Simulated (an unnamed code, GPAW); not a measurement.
# 1T-FeI2 under 1T-HfSe2, AA: simulated STM images

What would a tunnelling microscope show on 1T-FeI2 under 1T-HfSe2, AA?

Main program and level: GPAW 26.7.0 and the unnamed code; unnamed-code plane waves; layer without images along its normal, relaxation of atoms and in-plane cell, with D3(BJ) dispersion, in the first sound run; inputs show where later runs differ.

## 1. The starting structure

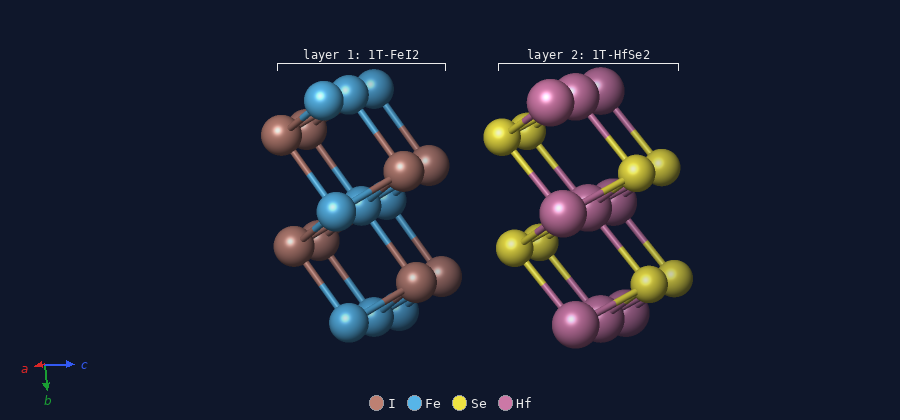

The starting structure, seen from the side, with the c axis across the page (iodine pink, iron blue, selenium yellow, hafnium pink). 2×2×1 cells are drawn. Some periodic images of atoms are drawn too.

The cell holds 6 atoms: 2 I, 1 Fe, 2 Se and 1 Hf. Its edges and angles: a = 3.734 Å, b = 3.734 Å, c = 27.892 Å, α = 90.0°, β = 90.0°, γ = 120.0°. Regions: layer 1: 1T-FeI2, 3 atoms (2 I and 1 Fe); layer 2: 1T-HfSe2, 3 atoms (2 Se and 1 Hf). Vacuum lies along c.

Structure file:

```cif
data_structure
_symmetry_space_group_name_H-M 'P 1'
_symmetry_Int_Tables_number 1
_cell_length_a 3.7340
_cell_length_b 3.7340
_cell_length_c 27.8921
_cell_angle_alpha 90.000
_cell_angle_beta 90.000
_cell_angle_gamma 120.000
_cell_volume 336.79
loop_
_atom_site_label
_atom_site_type_symbol
_atom_site_fract_x
_atom_site_fract_y
_atom_site_fract_z
_atom_site_occupancy
I1 I 0.66667 0.33333 0.32267 1
Fe2 Fe 0.00000 0.00000 0.37952 1
I3 I 0.33333 0.66667 0.43636 1
Se4 Se 0.66667 0.33333 0.55109 1
Hf5 Hf 0.00000 0.00000 0.61421 1
Se6 Se 0.33333 0.66667 0.67733 1
```

## 2. Relaxation

Forces are removed first; all later runs use this geometry.

File input.yaml:

```yaml
crystal:
  lattice:
    - [3.733982, 0.0, 0.0]
    - [-1.866991, 3.2337232693, 0.0]
    - [0.0, 0.0, 27.8921293538]
  atoms:
    - { symbol: I, position: [0.6666666667, 0.3333333333, 0.3226716715] }
    - { symbol: Fe, position: [0.0, 0.0, 0.379516645], spin: 4.0 }
    - { symbol: I, position: [0.3333333333, 0.6666666667, 0.4363616185] }
    - { symbol: Se, position: [0.6666666667, 0.3333333333, 0.5510893239] }
    - { symbol: Hf, position: [0.0, 0.0, 0.6142088262] }
    - { symbol: Se, position: [0.3333333333, 0.6666666667, 0.6773283285] }
  periodic: [true, true, false]
magnetization:
  spin_polarized: true
kpoints:
  mp_grid: { grid: [9, 9, 1] }
hamiltonian:
  xc: pbe
  dispersion: d3bj
scf:
  occupations: { method: fermi_dirac, width: 0.05 }
relax:
  f_tol: 0.01
  max_steps: 90
  cell: {}
```

Launch:

```
$ dft run input.yaml --threads 4 --pin off --max-ram 8192MiB --backend cpu --events-out ev --progress --plain --runs-dir out
```

Numbers of over 12 decimals in the logs are rounded to 6 here.

The log of the run:

```text
Warning: crystal.periodic: the lattice vector that does not repeat stood 0.000° off the slab's normal, 27.892 Å along it as the deck builds it. The run solves the slab on a vector along the normal, 43.584 Å long, with every atom where it was (on the deck's vector they left 18.00 Å outside them, and the widest stretch free of ions among them is 3.20 Å). A fractional position that the run reports is one of the run's ce [...]
crystal.periodic: the lattice vector that does not repeat stood 0.000° off the slab's normal, 27.892 Å along it as the deck builds it. The run solves the slab on a vector along the normal, 43.584 Å long, with every atom where it was (on the deck's vector they left 18.00 Å outside them, and the widest stretch free of ions among them is 3.20 Å). A fractional position that the run reports is one of the run's cell, which [...]
Engine: dft, x86_64-unknown-linux-gnu
Pseudopotentials: kind: paw
Pseudopotential: I, paw, valence charge 17, recommended cutoff 420 eV (normal), I.paw
Pseudopotential: Fe, paw, valence charge 16, recommended cutoff 420 eV (normal), Fe.paw
Pseudopotential: Se, paw, valence charge 16, recommended cutoff 420 eV (normal), Se.paw
Pseudopotential: Hf, paw, valence charge 26, recommended cutoff 420 eV (normal), Hf.paw
Functional definition: PBE
  parameter kappa = 0.804
  parameter beta = 0.066725
  exchange = pbe_x(kappa = kappa, mu = beta*pi^2/3)
  correlation = pbe_c(beta = beta)
Crystal: 6 atoms, lattice volume = 526.265 Å³
Basis set: ecut = 420 eV, 10321 PW (Γ), exchange–correlation on 50×50×600 points (8 copies of the dense FFT grid, shifted against one another)
Bands: 68, of which v1, the nominal top of the filled ones, is band 54 counted from 1 (53 counted from 0)
Symmetry: 6 space group operations
Space group: P3m1 (ITA 156), of the structure as read, at distance tolerance 8.1e-5 Å
Magnetic group: BNS 156.49 (UNI 1279), of the structure as read, at distance tolerance 8.1e-5 Å
k-points: 12 of 81 (time reversal used)
Non-local potential: I, projectors of the file, l = 0: 2, l = 1: 2, l = 2: 2, l = 3: 2
Non-local potential: Fe, projectors of the file, l = 0: 3, l = 1: 2, l = 2: 3, l = 3: 1
Non-local potential: Se, projectors of the file, l = 0: 2, l = 1: 2, l = 2: 3, l = 3: 1
Non-local potential: Hf, projectors of the file, l = 0: 3, l = 1: 2, l = 2: 2, l = 3: 3
PAW form: soft (Blöchl's): semilocal exchange-correlation on the pseudo side does not see the compensation charge
PAW one-centre angular grid: I, 590 points (default); XC on 64 Gauss nodes
PAW one-centre angular grid: Fe, 590 points (default); XC on 64 Gauss nodes
PAW one-centre angular grid: Se, 590 points (default); XC on 64 Gauss nodes
PAW one-centre angular grid: Hf, 590 points (default); XC on 64 Gauss nodes
Initial density: superposition of atomic densities (neutral atoms: chi_scale 0, normalization atom)
Starting moments: Σ|m| = 4 μB on 1 of 6 sites
Initial wavefunctions: pseudopotential atomic-orbital guess
Functional: x = pbe(κ = 0.804, μ = 0.219515), c = pbe(β = 0.066725)
SCF iter   1: F=—  HF=-46171.375664 eV  |F-HF|=—  |Δ(HF+E_count)|=         —  Δρ=9.13e-3 (↑8.56e-3 ↓9.13e-3)  dr2=4.12e0  dr2_m=3.35e-2  M=4.163 μB ∫|m|=4.178 μB  β_m=0.30  ethr=3.10e-3  ⟨swp⟩=13.8  Hψ=9494  notcnv=0  defer=45
Mixer restart at iter 1: flushing history
preconditioner: auto → LDOS  [metal: Δε(μ)=0.011 eV  Ē_g=11.041 eV  σ=0.050 eV  W_gap=0.06  n_scr=94 (ndim 8)  ℏωp=11.7 eV  f_vac=0.691  D(μ)=2.89/eV (n_scr^D=12)]
spin=Collinear: LDOS preconditioning applied to the charge; magnetization (m = ρ↑ − ρ↓) channel mixes plain (no charge-response kernel on spin).
SCF iter   2: F=—  HF=-46171.061503 eV  |F-HF|=—  |Δ(HF+E_count)|=   3.14e-1  Δρ=5.89e-3 (↑5.62e-3 ↓5.89e-3)  dr2=1.39e0  dr2_m=2.15e-2  M=4.134 μB ∫|m|=4.153 μB  β_m=0.47  ethr=3.10e-3  ⟨swp⟩=2.8  Hψ=2322  notcnv=0  defer=126
SCF iter   3: F=—  HF=-46171.210038 eV  |F-HF|=—  |Δ(HF+E_count)|=   1.49e-1  Δρ=4.74e-3 (↑4.74e-3 ↓2.57e-3)  dr2=1.13e-1  dr2_m=3.42e-2  M=4.025 μB ∫|m|=4.052 μB  β_m=0.73  ethr=1.29e-3  ⟨swp⟩=3.8  Hψ=2909  notcnv=0  defer=126
SCF iter   4: F=—  HF=-46171.278509 eV  |F-HF|=—  |Δ(HF+E_count)|=         —  Δρ=4.06e-3 (↑2.14e-3 ↓4.06e-3)  dr2=9.49e-2  dr2_m=4.24e-2  M=3.864 μB ∫|m|=3.896 μB  β_m=0.73  ethr=1.05e-4  ⟨swp⟩=3.6  Hψ=3782  notcnv=0  defer=138
SCF iter   5: F=—  HF=-46171.285393 eV  |F-HF|=—  |Δ(HF+E_count)|=   6.88e-3  Δρ=1.46e-3 (↑1.46e-3 ↓8.03e-4)  dr2=4.10e-2  dr2_m=3.16e-3  M=3.891 μB ∫|m|=3.925 μB  β_m=0.71  ethr=8.79e-5  ⟨swp⟩=3.2  Hψ=3093  notcnv=0  defer=138
SCF iter   6: F=—  HF=-46171.278523 eV  |F-HF|=—  |Δ(HF+E_count)|=   6.87e-3  Δρ=7.90e-4 (↑7.40e-4 ↓7.90e-4)  dr2=1.31e-2  dr2_m=2.32e-3  M=3.872 μB ∫|m|=3.907 μB  β_m=0.73  ethr=3.79e-5  ⟨swp⟩=2.8  Hψ=3133  notcnv=0  defer=138
SCF iter   7: F=—  HF=-46171.278028 eV  |F-HF|=—  |Δ(HF+E_count)|=   4.95e-4  Δρ=6.79e-4 (↑2.85e-4 ↓6.79e-4)  dr2=2.53e-3  dr2_m=9.77e-4  M=3.864 μB ∫|m|=3.899 μB  β_m=0.76  ethr=1.21e-5  ⟨swp⟩=2.5  Hψ=2383  notcnv=0  defer=140
SCF iter   8: F=—  HF=-46171.278044 eV  |F-HF|=—  |Δ(HF+E_count)|=   1.60e-5  Δρ=2.66e-4 (↑8.24e-5 ↓2.66e-4)  dr2=3.86e-4  dr2_m=9.78e-5  M=3.864 μB ∫|m|=3.899 μB  β_m=0.88  ethr=2.34e-6  ⟨swp⟩=2.8  Hψ=2914  notcnv=0  defer=140
SCF iter   9: F=—  HF=-46171.278174 eV  |F-HF|=—  |Δ(HF+E_count)|=   1.30e-4  Δρ=1.42e-4 (↑7.87e-5 ↓1.42e-4)  dr2=3.58e-4  dr2_m=1.92e-5  M=3.864 μB ∫|m|=3.899 μB  β_m=0.84  ethr=3.58e-7  ⟨swp⟩=3.1  Hψ=3604  notcnv=0  defer=140
SCF iter  10: F=—  HF=-46171.278187 eV  |F-HF|=—  |Δ(HF+E_count)|=   1.26e-5  Δρ=8.44e-5 (↑5.06e-5 ↓8.44e-5)  dr2=2.52e-4  dr2_m=5.92e-6  M=3.864 μB ∫|m|=3.899 μB  β_m=0.84  ethr=3.32e-7  ⟨swp⟩=3.1  Hψ=3070  notcnv=0  defer=140
SCF iter  11: F=—  HF=-46171.278177 eV  |F-HF|=—  |Δ(HF+E_count)|=   9.24e-6  Δρ=4.07e-5 (↑4.07e-5 ↓4.05e-5)  dr2=2.15e-5  dr2_m=3.23e-6  M=3.864 μB ∫|m|=3.898 μB  β_m=0.75  ethr=2.34e-7  ⟨swp⟩=2.8  Hψ=2741  notcnv=0  defer=140
SCF iter  12: F=—  HF=-46171.278178 eV  |F-HF|=—  |Δ(HF+E_count)|=   7.40e-7  Δρ=9.43e-6 (↑6.91e-6 ↓9.43e-6)  dr2=2.03e-6  dr2_m=1.11e-7  M=3.863 μB ∫|m|=3.898 μB  β_m=0.66  ethr=1.99e-8  ⟨swp⟩=3.2  Hψ=3464  notcnv=0  defer=142
SCF iter  13: F=—  HF=-46171.278178 eV  |F-HF|=—  |Δ(HF+E_count)|=   5.34e-7  Δρ=3.42e-6 (↑2.18e-6 ↓3.42e-6)  dr2=1.05e-7  dr2_m=2.83e-8  M=3.863 μB ∫|m|=3.898 μB  β_m=0.65  ethr=1.88e-9  ⟨swp⟩=3.4  Hψ=3304  notcnv=0  defer=142
[...]
SCF iter  10: F=—  HF=-46171.734630 eV  |F-HF|=—  |Δ(HF+E_count)|=   7.17e-8  Δρ=4.07e-7 (↑3.67e-7 ↓4.07e-7)  dr2=4.38e-9  dr2_m=3.00e-10  M=4.007 μB ∫|m|=4.042 μB  β_m=0.84  ethr=1.00e-12  ⟨swp⟩=3.1  Hψ=2596  notcnv=0  defer=30
SCF iter  11: F=—  HF=-46171.734630 eV  |F-HF|=—  |Δ(HF+E_count)|=   2.55e-8  Δρ=4.34e-7 (↑4.34e-7 ↓3.12e-7)  dr2=5.53e-9  dr2_m=2.20e-10  M=4.007 μB ∫|m|=4.042 μB  β_m=0.67  ethr=1.00e-12  ⟨swp⟩=4.0  Hψ=3938  notcnv=0  defer=30
SCF iter  12: F=—  HF=-46171.734630 eV  |F-HF|=—  |Δ(HF+E_count)|=   5.49e-8  Δρ=2.18e-7 (↑2.18e-7 ↓1.66e-7)  dr2=1.81e-9  dr2_m=6.32e-11  M=4.007 μB ∫|m|=4.042 μB  β_m=0.64  ethr=1.00e-12  ⟨swp⟩=3.0  Hψ=3493  notcnv=0  defer=30
SCF iter  13: F=—  HF=-46171.734630 eV  |F-HF|=—  |Δ(HF+E_count)|=   5.04e-8  Δρ=8.40e-8 (↑8.40e-8 ↓6.72e-8)  dr2=2.32e-10  dr2_m=1.05e-11  M=4.007 μB ∫|m|=4.042 μB  β_m=0.82  ethr=1.00e-12  ⟨swp⟩=3.1  Hψ=2666  notcnv=0  defer=30
SCF iter  14: F=—  HF=-46171.734630 eV  |F-HF|=—  |Δ(HF+E_count)|=   4.24e-9  Δρ=3.61e-8 (↑3.61e-8 ↓3.30e-8)  dr2=3.98e-11  dr2_m=1.65e-12  M=4.007 μB ∫|m|=4.042 μB  β_m=0.79  ethr=1.00e-12  ⟨swp⟩=2.2  Hψ=2136  notcnv=0  defer=30
iter 15 met the thresholds in force, and the SCF goes on: an eigenvalue changes by 2.54 meV, over its tolerance of 0.05 meV (output.eigenvalues, Limitations)
SCF iter  15: F=-46171.734630 eV  HF=-46171.734630 eV  |F-HF|=3.91e-9  |Δ(HF+E_count)|=   2.19e-9  Δρ=1.88e-8 (↑1.88e-8 ↓1.57e-8)  dr2=9.92e-12  dr2_m=5.57e-13  M=4.007 μB ∫|m|=4.042 μB  β_m=0.90  ethr=1.00e-12  ⟨swp⟩=7.2  Hψ=8601  notcnv=0
iter 16 met the thresholds in force, and the SCF goes on: an eigenvalue changes by 0.12 meV, over its tolerance of 0.05 meV (output.eigenvalues, Limitations)
SCF iter  16: F=-46171.734630 eV  HF=-46171.734630 eV  |F-HF|=1.46e-9  |Δ(HF+E_count)|=   2.75e-9  Δρ=1.42e-8 (↑1.42e-8 ↓1.30e-8)  dr2=8.99e-12  dr2_m=2.55e-13  M=4.007 μB ∫|m|=4.042 μB  β_m=1.00  ethr=1.00e-12  ⟨swp⟩=5.7  Hψ=7170  notcnv=0
Mixer restart at iter 16: flushing history
SCF iter  17: F=-46171.734630 eV  HF=-46171.734630 eV  |F-HF|=1.02e-10  |Δ(HF+E_count)|=  6.40e-10  Δρ=3.30e-8 (↑2.57e-8 ↓3.30e-8)  dr2=3.31e-10  dr2_m=7.30e-13  M=4.007 μB ∫|m|=4.042 μB  β_m=1.00  ethr=1.00e-12  ⟨swp⟩=1.4  Hψ=1664  notcnv=0  defer=30  κ⁻¹=1.0e0(r=1)
SCF iter  18: F=-46171.734630 eV  HF=-46171.734630 eV  |F-HF|=4.37e-11  |Δ(HF+E_count)|=  2.47e-10  Δρ=2.41e-8 (↑1.44e-8 ↓2.41e-8)  dr2=1.50e-10  dr2_m=2.65e-13  M=4.007 μB ∫|m|=4.042 μB  β_m=1.00  ethr=1.00e-12  ⟨swp⟩=1.3  Hψ=1640  notcnv=0  defer=30  κ⁻¹=6.1e-2(r=2)
SCF iter  19: F=-46171.734630 eV  HF=-46171.734630 eV  |F-HF|=1.82e-10  |Δ(HF+E_count)|=  1.96e-10  Δρ=9.31e-9 (↑8.30e-9 ↓9.31e-9)  dr2=2.20e-11  dr2_m=1.25e-13  M=4.007 μB ∫|m|=4.042 μB  β_m=1.00  ethr=1.00e-12  ⟨swp⟩=1.6  Hψ=1681  notcnv=0  defer=30  κ⁻¹=2.4e-3(r=3)
SCF iter  20: F=-46171.734630 eV  HF=-46171.734630 eV  |F-HF|=5.82e-11  |Δ(HF+E_count)|=  2.40e-10  Δρ=2.30e-8 (↑7.95e-9 ↓2.30e-8)  dr2=8.83e-12  dr2_m=3.26e-13  M=4.007 μB ∫|m|=4.042 μB  ethr=1.00e-12  ⟨swp⟩=6.3  Hψ=7627  notcnv=0
WARN: dispersion: an atom stands within reach of a switch of its C6 between two reference coordination numbers of its element: through that C6 alone, e_disp changes by 0.025 eV or more while the distances to its neighbours run over a stretch of 0.05 Å that contains this geometry (sites counted from 0 in the run's list of atoms or, in a supercell that it derives, in that cell's: here a list of 6) — site 1 (Fe): coordination number 5.523 (about 5.33 to 5.71 with every neighbour 0.05 Å farther or nearer), switch near 5.393 between the references 9.138 (weight 1.00) and 1.648 (weight 0.00), e_disp changing by some 0.15 eV. [rest of the remark cut]
SCF 7 converged in 20 iterations: F = -46171.734630 eV  dr2 = 8.83e-12
relax step   7: F+E_penalty+E_count = -46171.73463012 eV  Δ(F+E_penalty+E_count) = -1.162e-3 eV  max|allowed force component| = 4.267e-3 eV/Å  Δτ_max = 0.0000 Å  P = -0.019 N/m  Ω = 549.312 Å³  fix = [c, alpha, beta]  reactions: c -0.000 N/m  stress off target by 1.89e-2 N/m on what of the cell is left free  SCF on the basis re-selected at this cell (its energy is not comparable with the rows above)  (20 SCF iters)
basis re-selected at this cell: Δ(F+E_penalty+E_count) = -1.162e-3 eV, ΔP = +0.001 N/m vs the last step (what re-selecting the basis moved, of the pressure what is left beyond the Pulay correction that the steps carried, after the strain that the cell walked since its last selection, with what the two solves' SCF thresholds leave and, on support functions, any second-order correction that the steps lacked; it is no measure of the basis error at this ecutwfc). The dense FFT grid was sized anew with the basis: this SCF ran on 27×27×300 points, the steps before it on 25×25×300, so part of this shift can come from that change (see relax.cell in the input reference). [rest of the remark cut]
SCF converged after 20 iterations
an eigenvalue changed by more than its tolerance at an iteration that met the thresholds in force, so the SCF went on 2 times, its first undamped step at iteration 16: the last check found none over its tolerance
Magnetization: 4.0070 μB (56.0035 up, 51.9965 down)
Absolute magnetization: 4.0431 μB (∫|ρ↑−ρ↓|, with the PAW one-centre terms)
Spin contamination: 0.0287 ħ² per cell (⟨S²⟩ above its minimum at these occupations)
Per-site moments (μB) at R_I (Å): [(0.172259, 1.142084), (3.384696, 1.139162), (0.172510, 1.139162), (0.00355965, 1.110977), (0.00401314, 1.110438), (0.00191057, 1.110438)]
Free energy (F): -46171.734630 eV
Harris-Foulkes:  -46171.734630 eV  (|F-HF|=5.82e-11)
Internal energy: -46171.710710 eV  (E = F + TS)
E sigma→0 (E₀):  -46171.722670 eV
Entropy (-TS):   -0.023920 eV (-3.987 meV/atom)
Fermi energy:    -4.866364 eV
--- Per-component energies (eV) ---
  E_band       = -3572.755714
  E_kinetic    = 1378.128342
  E_local      = -596932.497418  (includes V_loc(G=0)·N_el)
  E_nonlocal   = -2388.567428
  E_hartree    = 297255.412187
  E_xc         = -878.772555
  E_vxc        = -866.570254  (∫ρ·V_xc dr)
  E_paw        = -21752.053473  (= ΣΔE_a)
  E_vpaw       = 725.926699  (= ΣTr[D̂ρ^β])
  E_aug_tail   = -0.000373  (compensation charges beyond the density's cutoff)
  E_ewald      = 277148.407509
  E_disp       = -1.767502  (pairwise vdW)
  E_smearing   = -0.023920  (= −TS)
  E_closure    = 0.000000  (closes the sum)
  Σ components = -46171.734630   (vs F -46171.734630, Δ=0.00e0)
--- Forces (eV/Å), atoms counted from 1 ---
  atom   1  I     -0.00000000    -0.00000000     0.00426740
  atom   2  Fe     0.00000000     0.00000000     0.00106374
  atom   3  I      0.00000000     0.00000000    -0.00056703
  atom   4  Se     0.00000000     0.00000000     0.00043536
  atom   5  Hf    -0.00000000    -0.00000000    -0.00267926
  atom   6  Se     0.00000000    -0.00000000    -0.00252023
  max |Σ_I F_I| component: 2.14e-8 eV/Å
--- 2D stress c σ (N/m, compression-positive) ---
       -0.018893      -0.000000       0.000000
        0.000000      -0.018893       0.000000
        0.000000       0.000000      -0.000000
  P = ½ c Tr σ = -0.0189 N/m
--- Relaxed structure (6 steps of the walk, 6 accepted, 1 SCFs on fresh bases) ---
  F+E_penalty+E_count = -46171.73463012 eV   max|allowed force component| = 4.267e-3 eV/Å   (the final SCF, on the basis selected at the relaxed cell)
  cell:  # Å, volume = 549.3123 Å³
    - [3.814868, 0.0, 0]
    - [-1.907434, 3.303772, 0]
    - [0, 0, 43.584259]
  atoms:
    - { symbol: I, position: [0.666667, 0.333333, 0.205819] }
    - { symbol: Fe, position: [2.1490201592021314e-18, 0, 0.244311] }
    - { symbol: I, position: [0.333333, 0.666667, 0.282535] }
    - { symbol: Se, position: [0.666667, 0.333333, 0.356175] }
    - { symbol: Hf, position: [-1.988935989081741e-18, 0, 0.391739] }
    - { symbol: Se, position: [0.333333, 0.666667, 0.427252] }
```

It took 2.3 min on 4 threads of AMD EPYC 9R14 (Zen 4), shared host; peak memory 1.6 GiB; 8.7 min of CPU time.

The steps of the relaxation:

| step | energy less that of the first step (eV) | largest force component (eV/Å) | volume (Å³) |
| --- | --- | --- | --- |
| 1 | 0.0000 | 1.7369 | 526.27 |
| 2 | -0.4197 | 0.1567 | 530.02 |
| 3 | -0.4499 | 0.1161 | 545.14 |
| 4 | -0.4496 | 0.1218 | 553.06 |
| 5 | -0.4548 | 0.0456 | 549.20 |
| 6 | -0.4553 | 0.0042 | 549.31 |
| 7* | -0.4565 | 0.0043 | 549.31 |

Relaxation steps marked * repeat the geometry before them on a plane-wave basis chosen anew for their cell, so energy and pressure can jump there.

The run keeps the 6 symmetry operations that it works with, so distortions that break them were not tested.

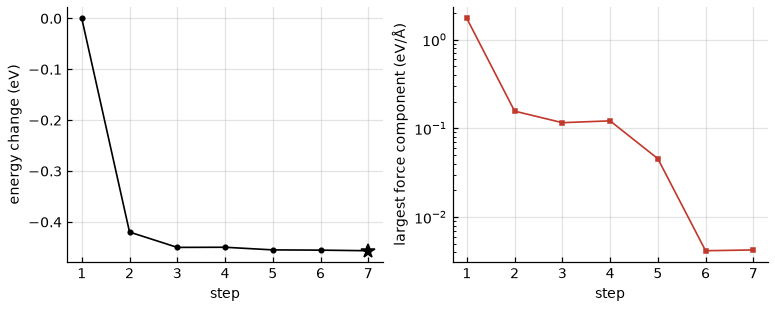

Energy and largest force along the relaxation. Stars mark steps on a basis chosen anew.

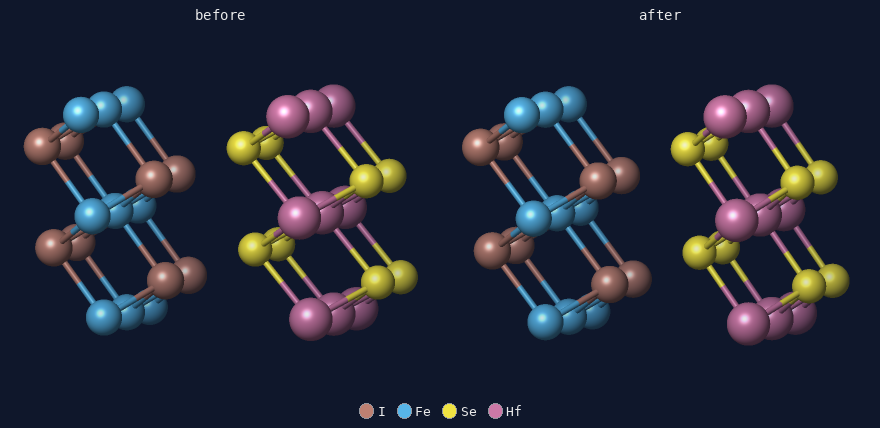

Before and after, at one scale.

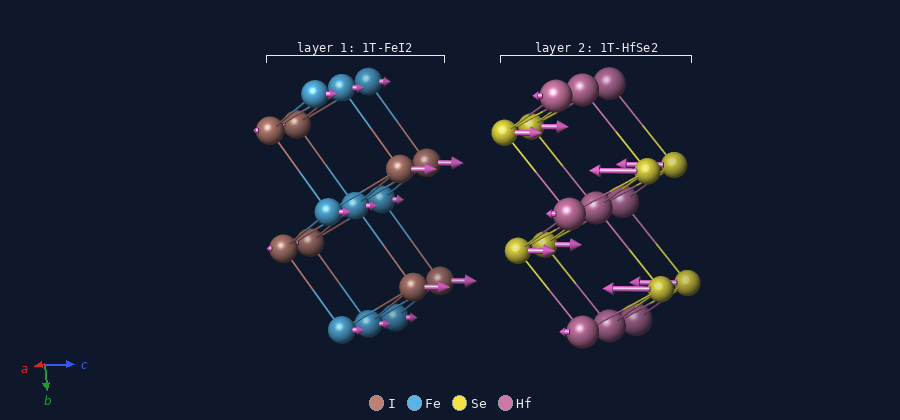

Displacements in the relaxation, exaggerated, measured against the changing cell; the longest in the cell stands for 0.27 Å. 2×2×1 cells are drawn. Some periodic images of atoms are drawn too.

| cell as run | before | after | change |
| --- | --- | --- | --- |
| a (Å) | 3.734 | 3.815 | +2.2 % |
| b (Å) | 3.734 | 3.815 | +2.2 % |

The atoms that moved most (Å, along periodic axes as changes of fractional coordinates times the final cell, across vacuum about the mean position):

| atom | dx | dy | dz | length |
| --- | --- | --- | --- | --- |
| Se6 | 0.000 | 0.000 | -0.271 | 0.271 |
| Se4 | 0.000 | 0.000 | 0.153 | 0.153 |
| I3 | 0.000 | 0.000 | 0.143 | 0.143 |
| Fe2 | 0.000 | 0.000 | 0.063 | 0.063 |
| Hf5 | 0.000 | 0.000 | -0.058 | 0.058 |
| I1 | 0.000 | 0.000 | -0.030 | 0.030 |

The relaxed structure:

```xyz
6
Lattice="3.8149 0.0000 0.0000 -1.9074 3.3038 0.0000 0.0000 0.0000 43.5843" Properties=species:S:1:pos:R:3
I     1.9074    1.1013    8.9705
Fe    0.0000    0.0000   10.6481
I     0.0000    2.2025   12.3141
Se    1.9074    1.1013   15.5236
Hf    0.0000    0.0000   17.0737
Se    0.0000    2.2025   18.6214
```

Numbers from this step:

```yaml
free_energy: -46171.7346 eV
smearing_term_ts: 0.02392 eV
magnetization: 4.007 μB
absolute_magnetization: 4.043 μB
site_moments: 0.1723, 3.385, 0.1725, 0.003560, 0.004013, 0.001911 μB
symmetry_operations: 6
```

(Continued in part 2 of 3.)

[Logs are printed without paths, hosts, clocks, repeated set-up lines and the standing remarks that a program may print on its own settings, such as how far it seeks lower states.]

[Hosts, paths, dates, database ids (printed as entryN), source tags and the programs' standing remarks are cut or masked in the printed files.]
